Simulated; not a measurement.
# Bands of arsenene bilayer along high-symmetry lines

Arsenene bilayer, with a = 3.580 Å in the plane. The bands below were calculated with the PBE functional (a plane-wave cutoff of 420 eV and 18 × 18 × 1 k-points). Zero is the top of the valence band.

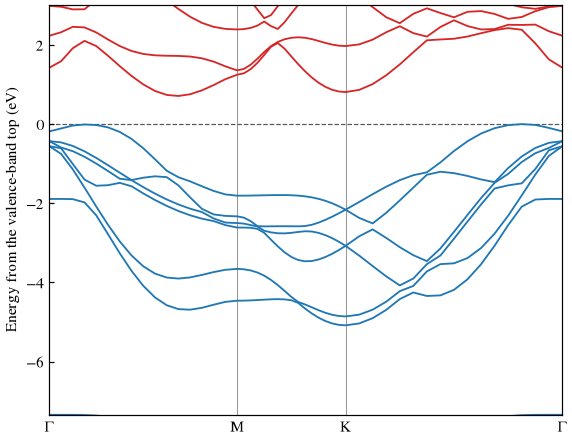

## Exercises

1. Where on the path is the highest filled state?
2. Where is the bottom of the conduction band?
3. Is the gap on this path direct, and how large is it?

## Answers

1. Between Γ and K (about 19 % of the way from Γ). Another maximum, between Γ and M (about 19 % of the way from Γ), lies only 9 meV lower.
2. Between M and Γ (about 31 % of the way from M).
3. Indirect, 0.71 eV; the smallest vertical gap is 1.59 eV.

Gaps from PBE tend to fall short of measured ones, often by a third or more. Spin–orbit coupling isn't included.

Run time: 22 s on 4 threads of Arm Neoverse V2, shared host (SCF, bands and DOS, PBE-D3(BJ), As, 4 atoms, k-mesh 18×18×1, cutoff 420 eV).
